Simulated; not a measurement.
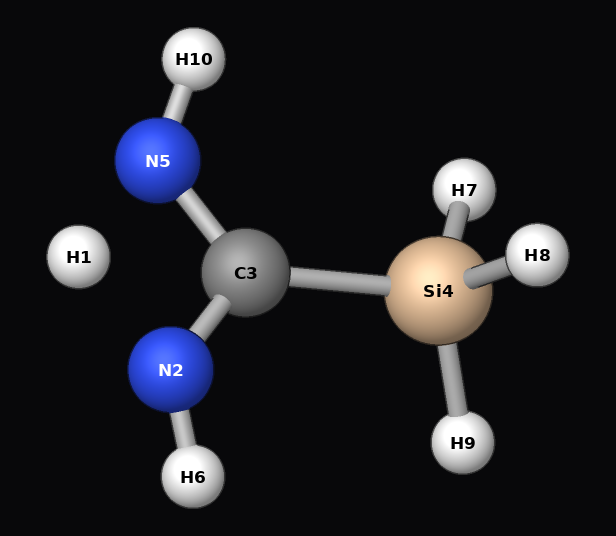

The questions are on Mulliken charges. The computed structure is the end point of a PBE0-D4/def2-TZVP saddle-point search. Level of theory: RKS PBE0-D4/def2-TZVP.

**Which atom carries the highest charge (most positive or least negative)?**

H1 (0.28 e).

**And the lowest?**

N2 (−0.50 e).

Give the Mulliken charges atom by atom.

| atom | value (e) |
| --- | --- |
| H1 | 0.28 |
| N2 | −0.50 |
| C3 | 0.16 |
| Si4 | 0.15 |
| N5 | −0.49 |
| H6 | 0.22 |
| H7 | −0.01 |
| H8 | 0.00 |
| H9 | −0.01 |
| H10 | 0.22 |

Mulliken values depend strongly on the basis set and can even reverse the polarity of a bond.

Timing: a run of the PBE0-D4/def2-TZVP vibrational analysis behind this (10 atoms in its input) took 82 s (wall time) on 4 threads of Arm Neoverse V1. The host was shared, so the time is rough. The program was a development build.
